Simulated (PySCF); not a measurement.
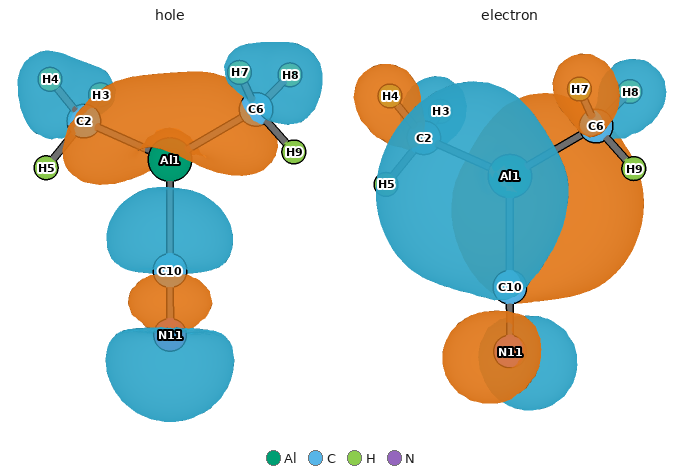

AlMe2(CN) (C₃H₆AlN). Leading natural transition orbital pair of S₂ (TDA singlet states); the surfaces enclose about 85 % of each orbital's density.

Level of theory: B3LYP/aug-cc-pVDZ (PySCF), at a geometry from GFN2-xTB. No frequency check shows the geometry to be a minimum.

Cartesian coordinates (Å):

```
Al1     -0.4254    0.0002    0.0000
C2      -1.2196   -1.8182    0.0002
H3      -1.7869   -2.0460   -0.9095
H4      -1.9029   -1.9986    0.8378
H5      -0.4218   -2.5690    0.0716
C6      -1.2176    1.8192   -0.0002
H7      -1.7846    2.0476    0.9095
H8      -1.9007    2.0005   -0.8377
H9      -0.4189    2.5692   -0.0716
C10      1.5615   -0.0017   -0.0005
N11      2.7144   -0.0004    0.0003
```

**Give its energy and the atoms that hole and electron lie on.**

5.92 eV (210 nm), f = 0.011; the leading pair carries 100 %; hole on N11 (34 %), C10 (22 %) and Al1 (15 %), electron on Al1 (55 %), C10 (14 %) and N11 (13 %); their centroids lie 0.6 Å apart; S₃ lies within 0.1 eV of it. In canonical orbitals it is mainly HOMO−1 → LUMO (99 %). The HOMO–LUMO gap is 6.20 eV.

Run time: 5.2 min on 1 thread of Intel(R) Xeon(R) Processor @ 2.70GHz, on a shared host, peak memory 0.84 GiB.
